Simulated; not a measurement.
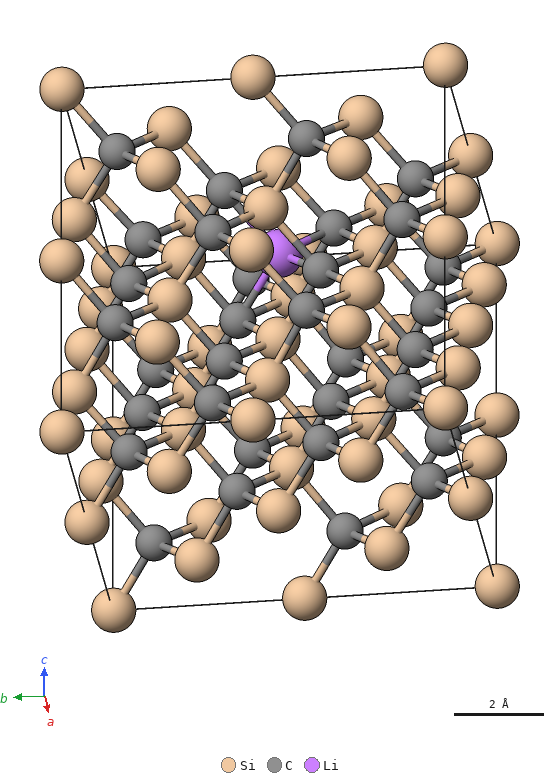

**Figure 1.** The input geometry (ball-and-stick view of the cell of the calculation, seen at an oblique angle). An atom can appear more than once, as a periodic image. Near neighbours in the periodic cell (some may lie outside the picture): Si has 4 C at 1.82 to 1.95 Å; C has 4 Si at 1.82 to 1.95 Å; C has 1 Li at 1.86 to 1.91 Å and 4 Si at 1.86 to 1.93 Å; Li has 4 C at 1.86 to 1.91 Å.

# LiSi$_{32}$C$_{32}$: geometry relaxation (part 1 of 3)

LiSi$_{32}$C$_{32}$ (defect cell, 65 atoms in the cell), computed with DFT, PBEsol, PAW, plane waves.

## Input
```yaml
crystal:
  lattice:
    - [8.713706, 0.000000, 0.000000]
    - [0.000000, 8.713706, 0.000000]
    - [0.000000, 0.000000, 8.713706]
  atoms:
    - { symbol: Si, position: [0.999757, 0.997625, 0.000659] }
    - { symbol: Si, position: [0.000116, 0.998357, 0.500285] }
    - { symbol: Si, position: [0.001142, 0.499877, 0.001582] }
    - { symbol: Si, position: [0.001258, 0.504057, 0.498145] }
    - { symbol: Si, position: [0.504171, 0.000288, 0.999713] }
    - { symbol: Si, position: [0.498103, 0.999549, 0.501039] }
    - { symbol: Si, position: [0.501353, 0.500450, 0.996879], spin: 0.091 }
    - { symbol: Si, position: [0.497041, 0.501464, 0.495668], spin: 0.091 }
    - { symbol: Si, position: [0.251007, 0.252560, 0.997079] }
    - { symbol: Si, position: [0.252192, 0.249466, 0.499192] }
    - { symbol: Si, position: [0.250395, 0.751553, 0.999061] }
    - { symbol: Si, position: [0.247944, 0.749471, 0.497590] }
    - { symbol: Si, position: [0.757089, 0.252846, 0.002686] }
    - { symbol: Si, position: [0.751647, 0.248077, 0.499943] }
    - { symbol: Si, position: [0.749760, 0.746940, 0.999877] }
    - { symbol: Si, position: [0.751522, 0.752868, 0.498079] }
    - { symbol: Si, position: [0.251940, 0.998641, 0.248994] }
    - { symbol: Si, position: [0.252336, 0.999483, 0.751782] }
    - { symbol: Si, position: [0.251717, 0.495556, 0.248014] }
    - { symbol: Si, position: [0.247290, 0.499630, 0.747711], spin: 0.091 }
    - { symbol: Si, position: [0.751998, 0.997454, 0.248203] }
    - { symbol: Si, position: [0.748847, 0.997846, 0.749972] }
    - { symbol: Si, position: [0.749667, 0.500167, 0.251201] }
    - { symbol: Si, position: [0.750944, 0.496529, 0.752598], spin: 0.091 }
    - { symbol: Si, position: [0.997515, 0.248974, 0.253348] }
    - { symbol: Si, position: [0.001512, 0.249089, 0.747957] }
    - { symbol: Si, position: [0.999056, 0.749025, 0.245125] }
    - { symbol: Si, position: [0.000374, 0.746855, 0.749849] }
    - { symbol: Si, position: [0.501978, 0.252499, 0.248195] }
    - { symbol: Si, position: [0.503282, 0.248868, 0.749217], spin: 0.091 }
    - { symbol: Si, position: [0.500514, 0.748451, 0.251355] }
    - { symbol: Si, position: [0.497533, 0.747626, 0.749783], spin: 0.091 }
    - { symbol: C, position: [0.122760, 0.124746, 0.121391] }
    - { symbol: C, position: [0.123876, 0.127996, 0.624148] }
    - { symbol: C, position: [0.122542, 0.621942, 0.123035] }
    - { symbol: C, position: [0.126571, 0.621316, 0.622645] }
    - { symbol: C, position: [0.623012, 0.124041, 0.120694] }
    - { symbol: C, position: [0.625794, 0.125502, 0.626664] }
    - { symbol: C, position: [0.622639, 0.625416, 0.125559] }
    - { symbol: C, position: [0.625729, 0.623692, 0.625980], spin: 0.091 }
    - { symbol: C, position: [0.374109, 0.373142, 0.120857] }
    - { symbol: C, position: [0.376141, 0.374507, 0.625461], spin: 0.091 }
    - { symbol: C, position: [0.370718, 0.872722, 0.126798] }
    - { symbol: C, position: [0.375091, 0.874114, 0.620613] }
    - { symbol: C, position: [0.877787, 0.378298, 0.124795] }
    - { symbol: C, position: [0.874527, 0.376178, 0.625277] }
    - { symbol: C, position: [0.876017, 0.876085, 0.124518] }
    - { symbol: C, position: [0.875734, 0.871396, 0.629400] }
    - { symbol: C, position: [0.376308, 0.127529, 0.375910] }
    - { symbol: C, position: [0.373949, 0.126586, 0.872982] }
    - { symbol: C, position: [0.375760, 0.625234, 0.376911] }
    - { symbol: C, position: [0.374637, 0.624815, 0.874063], spin: 0.091 }
    - { symbol: C, position: [0.871775, 0.121229, 0.375682] }
    - { symbol: C, position: [0.877725, 0.122552, 0.877024] }
    - { symbol: C, position: [0.876390, 0.619185, 0.377000] }
    - { symbol: C, position: [0.872999, 0.622417, 0.876731] }
    - { symbol: C, position: [0.121411, 0.377022, 0.375787] }
    - { symbol: C, position: [0.122210, 0.376851, 0.877069] }
    - { symbol: C, position: [0.124587, 0.875808, 0.375963] }
    - { symbol: C, position: [0.123639, 0.870991, 0.874823] }
    - { symbol: C, position: [0.632778, 0.381510, 0.376279] }
    - { symbol: C, position: [0.623117, 0.372924, 0.876097], spin: 0.091 }
    - { symbol: C, position: [0.624392, 0.872600, 0.373685] }
    - { symbol: C, position: [0.624927, 0.870489, 0.877941] }
    - { symbol: Li, position: [0.499719, 0.499578, 0.746626], spin: 0.091 }
  symmetry: { detect: false }
kpoints:
  mp_grid: { grid: [1, 1, 1], shift: [0.25, 0.25, 0.25] }
hamiltonian:
  xc: pbesol
magnetization:
  spin_polarized: true
scf:
  occupations: { method: fermi_dirac, width: 0.01 }
relax:
  f_tol: 0.03
  max_steps: 80
  escape_saddle: false
  adjacent_minimum: "off"
output:
  forces: true
  eigenvalues: true
  populations: true
  write_density: true
  write_potential: true
  elf: true
  volumetric_format: npy
```

Machine: 1 × NVIDIA H100 80GB HBM3, 4 threads of AMD EPYC, 41 GiB of memory available, shared host.

Command:
```bash
dft run in.yaml --threads 4 --pin off --max-ram 38950MiB --runs-dir r --events-out ev --progress --plain --backend cuda --devices 0, --max-vram 37GiB
```

## Output
```
Pseudopotentials: kind: paw
Functional definition: PBEsol
  exchange = pbesol_x
  correlation = pbesol_c
Crystal: 65 atoms, lattice volume = 661.620 Å³
Basis set: ecut = 420 eV, 13037 PW (Γ), exchange–correlation on 120×120×120 points (8 copies of the dense FFT grid, shifted against one another)
Bands: 196, of which v1, the nominal top of the filled ones, is band 130 counted from 1 (129 counted from 0)
Symmetry: 1 space group operations
k-points: 1
Non-local potential: Si, projectors of the file, l = 0: 2, l = 1: 2, l = 2: 2
Non-local potential: C, projectors of the file, l = 0: 2, l = 1: 2, l = 2: 1
Non-local potential: Li, projectors of the file, l = 0: 3, l = 1: 2, l = 2: 1
PAW form: soft (Blöchl's): semilocal exchange-correlation on the pseudo side does not see the compensation charge
PAW frozen core: Si, regenerated for the run's functional, and the local potential with it (the file was generated under x = pbe(κ = 0.804, μ = 0.2195149727645171), c = pbe(β = 0.06672455060314922))
PAW frozen core: C, regenerated for the run's functional, and the local potential with it (the file was generated under x = pbe(κ = 0.804, μ = 0.2195149727645171), c = pbe(β = 0.06672455060314922))
PAW one-centre angular grid: Si, 110 points (default); XC on 64 Gauss nodes
PAW one-centre angular grid: C, 110 points (default); XC on 64 Gauss nodes
PAW one-centre angular grid: Li, 110 points (default); XC on 64 Gauss nodes
Initial density: superposition of atomic densities (chi_scale 0.1, normalization cell, long waves kept (reshape's long-wave potential 0.13 eV rms))
Starting moments: Σ|m| = 1.001 μB on 11 of 65 sites
Initial wavefunctions: pseudopotential atomic-orbital guess
Functional: x = pbesol(κ = 0.804, μ = 0.12345679012345678), c = pbesol(β = 0.046)
SCF iter   1: F=—  HF=-28053.652135 eV  |F-HF|=—  |Δ(HF+E_count)|=         —  Δρ=7.35e-2 (↑7.28e-2 ↓7.35e-2)  dr2=1.77e2  dr2_m=3.22e-2  M=0.820 μB ∫|m|=0.832 μB  β_m=0.30  ethr=3.10e-3  ⟨swp⟩=6.0  Hψ=1804  notcnv=0  defer=48
preconditioner: auto → Resta (q_TF=auto, 2.333 Å⁻¹)  ε∞=4.2  [insulator: Δε(μ)=0.041 eV  Ē_g=12.846 eV  σ=0.010 eV  W_gap=0.76  n_scr=146 (ndim 8)  ℏωp=23.1 eV  f_vac=0.000  D(μ)=26.40/eV (n_scr^D=202)  ε∞_Penn≈4.2]
spin=Collinear: Resta preconditioning applied to the charge; magnetization (m = ρ↑ − ρ↓) channel mixes plain (no charge-response kernel on spin).
SCF iter   2: F=—  HF=-28015.328050 eV  |F-HF|=—  |Δ(HF+E_count)|=    3.83e1  Δρ=4.12e-2 (↑4.05e-2 ↓4.12e-2)  dr2=5.49e1  dr2_m=1.83e-2  M=0.902 μB ∫|m|=0.912 μB  β_m=0.30  ethr=3.10e-3  ⟨swp⟩=3.0  Hψ=736  notcnv=0  defer=116
SCF iter   3: F=—  HF=-27999.048494 eV  |F-HF|=—  |Δ(HF+E_count)|=    1.63e1  Δρ=1.42e-2 (↑1.38e-2 ↓1.42e-2)  dr2=3.06e0  dr2_m=1.17e-2  M=0.948 μB ∫|m|=1.010 μB  β_m=0.30  ethr=3.10e-3  ⟨swp⟩=3.5  Hψ=652  notcnv=0  defer=116
SCF iter   4: F=—  HF=-27998.315505 eV  |F-HF|=—  |Δ(HF+E_count)|=   7.33e-1  Δρ=3.14e-3 (↑3.06e-3 ↓3.14e-3)  dr2=1.67e-1  dr2_m=6.07e-3  M=0.977 μB ∫|m|=0.995 μB  β_m=0.30  ethr=1.18e-3  ⟨swp⟩=2.0  Hψ=464  notcnv=0  defer=116
SCF iter   5: F=—  HF=-27998.316078 eV  |F-HF|=—  |Δ(HF+E_count)|=   5.73e-4  Δρ=1.31e-3 (↑1.31e-3 ↓1.31e-3)  dr2=2.86e-2  dr2_m=3.46e-3  M=0.987 μB ∫|m|=1.013 μB  β_m=0.30  ethr=6.45e-5  ⟨swp⟩=4.0  Hψ=552  notcnv=0  defer=116
SCF iter   6: F=—  HF=-27998.317267 eV  |F-HF|=—  |Δ(HF+E_count)|=   1.19e-3  Δρ=7.08e-4 (↑6.43e-4 ↓7.08e-4)  dr2=2.66e-3  dr2_m=1.96e-3  M=0.991 μB ∫|m|=1.026 μB  β_m=0.30  ethr=1.10e-5  ⟨swp⟩=4.5  Hψ=500  notcnv=0  defer=116
Mixer restart at iter 6: flushing history
spin-set hold released at iteration 6 (site moments contracting): the magnetisation degrees of freedom join the quasi-Newton model from the next iteration; the mixer history was flushed
SCF iter   7: F=—  HF=-27998.320828 eV  |F-HF|=—  |Δ(HF+E_count)|=   3.56e-3  Δρ=5.22e-4 (↑5.08e-4 ↓5.22e-4)  dr2=1.52e-3  dr2_m=1.14e-3  M=0.994 μB ∫|m|=1.037 μB  β_m=0.65  ethr=1.03e-6  ⟨swp⟩=2.0  Hψ=404  notcnv=0  defer=116
SCF iter   8: F=—  HF=-27998.324488 eV  |F-HF|=—  |Δ(HF+E_count)|=   3.66e-3  Δρ=9.07e-5 (↑9.07e-5 ↓6.53e-5)  dr2=1.02e-4  dr2_m=2.19e-5  M=0.997 μB ∫|m|=1.076 μB  β_m=0.73  ethr=5.86e-7  ⟨swp⟩=4.0  Hψ=565  notcnv=0  defer=116
SCF iter   9: F=—  HF=-27998.324550 eV  |F-HF|=—  |Δ(HF+E_count)|=   6.26e-5  Δρ=2.64e-5 (↑2.64e-5 ↓2.22e-5)  dr2=1.10e-5  dr2_m=1.91e-6  M=0.997 μB ∫|m|=1.084 μB  β_m=0.81  ethr=8.69e-9  ⟨swp⟩=19.5  Hψ=4084  notcnv=0
SCF iter  10: F=—  HF=-27998.324552 eV  |F-HF|=—  |Δ(HF+E_count)|=   1.17e-6  Δρ=5.46e-6 (↑5.46e-6 ↓4.72e-6)  dr2=6.54e-7  dr2_m=6.43e-8  M=0.997 μB ∫|m|=1.085 μB  β_m=0.86  ethr=4.25e-9  ⟨swp⟩=10.5  Hψ=2674  notcnv=0
SCF iter  11: F=-27998.324552 eV  HF=-27998.324552 eV  |F-HF|=7.44e-9  |Δ(HF+E_count)|=   5.68e-8  Δρ=1.27e-6 (↑1.27e-6 ↓1.24e-6)  dr2=3.72e-8  dr2_m=3.03e-9  M=0.997 μB ∫|m|=1.085 μB  ethr=2.52e-10  ⟨swp⟩=8.5  Hψ=2165  notcnv=0
SCF 1 converged in 11 iterations: F = -27998.324552 eV  dr2 = 3.72e-8
  greatest PAW one-centre occupation: 1.001 electrons in one spin orbital (limit 2), on the Li atom at site 64 (counted from 0), in its partial waves of l = 0
relax step   1: F+E_penalty+E_count = -27998.32455166 eV  Δ(F+E_penalty+E_count) = +0.000e0 eV  max|allowed force component| = 2.828e0 eV/Å  Δτ_max = 0.0000 Å  (11 SCF iters, dr2 threshold 2.25e-5 eV, accepted)
Initial density: handed on by an earlier stage of this run
Starting moments: Σ|m| = 1.001 μB on 11 of 65 sites; this step starts from the density that it was given
Initial wavefunctions: those handed on with the density
iter 1 solved again at ethr=1.18e-4 eV; its pass at ethr=3.10e-3 eV (dr2=3.07e-1 eV) is discarded
SCF iter   1: F=—  HF=-27999.410903 eV  |F-HF|=—  |Δ(HF+E_count)|=         —  Δρ=3.07e-3 (↑3.03e-3 ↓3.07e-3)  dr2=3.08e-1  dr2_m=1.47e-4  M=0.999 μB ∫|m|=1.089 μB  β_m=0.30  ethr=1.18e-4  ⟨swp⟩=2.0  Hψ=1243  notcnv=0  defer=116
preconditioner: auto → Resta (q_TF=auto, 2.333 Å⁻¹)  ε∞=4.7  [insulator: Δε(μ)=0.093 eV  Ē_g=11.982 eV  σ=0.010 eV  W_gap=0.98  n_scr=146 (ndim 8)  ℏωp=23.1 eV  f_vac=0.000  D(μ)=2.10/eV (n_scr^D=6)  ε∞_Penn≈4.7]
spin=Collinear: Resta preconditioning applied to the charge; magnetization (m = ρ↑ − ρ↓) channel mixes plain (no charge-response kernel on spin).
SCF iter   2: F=—  HF=-27999.353398 eV  |F-HF|=—  |Δ(HF+E_count)|=   5.75e-2  Δρ=2.07e-3 (↑2.04e-3 ↓2.07e-3)  dr2=1.30e-1  dr2_m=8.30e-5  M=0.999 μB ∫|m|=1.089 μB  β_m=0.58  ethr=1.18e-4  ⟨swp⟩=1.0  Hψ=276  notcnv=0  defer=116
SCF iter   3: F=—  HF=-27999.309214 eV  |F-HF|=—  |Δ(HF+E_count)|=   4.42e-2  Δρ=3.31e-4 (↑3.24e-4 ↓3.31e-4)  dr2=2.31e-3  dr2_m=6.89e-6  M=0.999 μB ∫|m|=1.091 μB  β_m=0.64  ethr=5.02e-5  ⟨swp⟩=4.0  Hψ=496  notcnv=0  defer=116
SCF iter   4: F=—  HF=-27999.309656 eV  |F-HF|=—  |Δ(HF+E_count)|=   4.42e-4  Δρ=9.31e-5 (↑9.29e-5 ↓9.31e-5)  dr2=2.16e-4  dr2_m=1.05e-6  M=0.999 μB ∫|m|=1.092 μB  β_m=0.75  ethr=8.90e-7  ⟨swp⟩=2.0  Hψ=624  notcnv=0  defer=116
SCF iter   5: F=-27999.309642 eV  HF=-27999.309643 eV  |F-HF|=1.24e-6  |Δ(HF+E_count)|=   1.28e-5  Δρ=1.81e-5 (↑1.80e-5 ↓1.81e-5)  dr2=7.64e-6  dr2_m=6.27e-8  M=0.999 μB ∫|m|=1.092 μB  ethr=3.86e-8  ⟨swp⟩=17.5  Hψ=3640  notcnv=0
SCF 2 converged in 5 iterations: F = -27999.309642 eV  dr2 = 7.64e-6
relax step   2: F+E_penalty+E_count = -27999.30964222 eV  Δ(F+E_penalty+E_count) = -9.851e-1 eV  max|allowed force component| = 1.250e0 eV/Å  Δτ_max = 0.0714 Å  (5 SCF iters, dr2 threshold 1.00e-4 eV, accepted)
preconditioner: auto → Resta (q_TF=auto, 2.333 Å⁻¹)  ε∞=4.7  [insulator: Δε(μ)=0.122 eV  Ē_g=11.973 eV  σ=0.010 eV  W_gap=1.00  n_scr=146 (ndim 8)  ℏωp=23.1 eV  f_vac=0.000  D(μ)=0.55/eV (n_scr^D=0)  ε∞_Penn≈4.7]
spin=Collinear: Resta preconditioning applied to the charge; magnetization (m = ρ↑ − ρ↓) channel mixes plain (no charge-response kernel on spin).
relax step   3: F+E_penalty+E_count = -27999.61481917 eV  Δ(F+E_penalty+E_count) = -3.052e-1 eV  max|allowed force component| = 1.672e-1 eV/Å  Δτ_max = 0.0451 Å  (5 SCF iters, dr2 threshold 9.76e-5 eV, accepted)
preconditioner: auto → Resta (q_TF=auto, 2.333 Å⁻¹)  ε∞=4.7  [insulator: Δε(μ)=0.047 eV  Ē_g=11.966 eV  σ=0.010 eV  W_gap=0.83  n_scr=146 (ndim 8)  ℏωp=23.1 eV  f_vac=0.000  D(μ)=17.31/eV (n_scr^D=122)  ε∞_Penn≈4.7]
spin=Collinear: Resta preconditioning applied to the charge; magnetization (m = ρ↑ − ρ↓) channel mixes plain (no charge-response kernel on spin).
the starting moments were not kept: 1 of 11 ended reversed and 9 kept their direction, counting a site from 0.1 of the cell's largest site moment. The largest reversed, site 41 (counted from 0, in the order of the report's site_moments_mub), started with +0.091 μB and closes at -1.8e-3 μB in its sphere.
```

The PBEsol relaxation behind this (65 atoms in its input) took 7.2 s of wall time on one NVIDIA H100 GPU, with 4 threads of AMD EPYC 7R13. The machine was shared, so the time is rough. The program was a development build.
